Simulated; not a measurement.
# PtSe₂: zone-centre modes as displacements

A single layer of PtSe₂ with a hexagonal cell, 2.6 Å from its lowest to its highest nuclei. Drawn are two of the zone-centre modes. The arrows give direction and relative size of each atom's displacement. Modes computed with PBE by linear response (a plane-wave cutoff of 420 eV and 9 × 9 × 1 k-points).

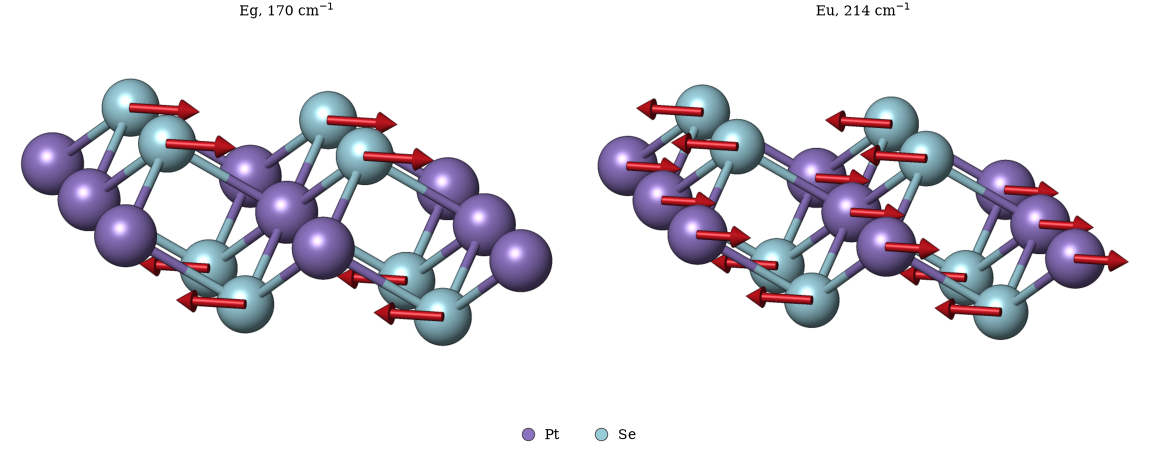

- The Eg mode at 170 cm⁻¹ is twofold, so the motion can also point elsewhere; in it only Se atoms move. It is seen in Raman scattering.
- The Eu mode at 214 cm⁻¹ is twofold, so the motion can also point elsewhere; in it Se has 55 % of the kinetic energy. It absorbs infrared light.

Cost of the run (DFPT phonons and Raman tensors, PBE, PtSe2, 3 atoms, k-mesh 9×9×1, cutoff 420 eV): 13 min of wall time on 8 threads of Arm Neoverse V1, shared host.
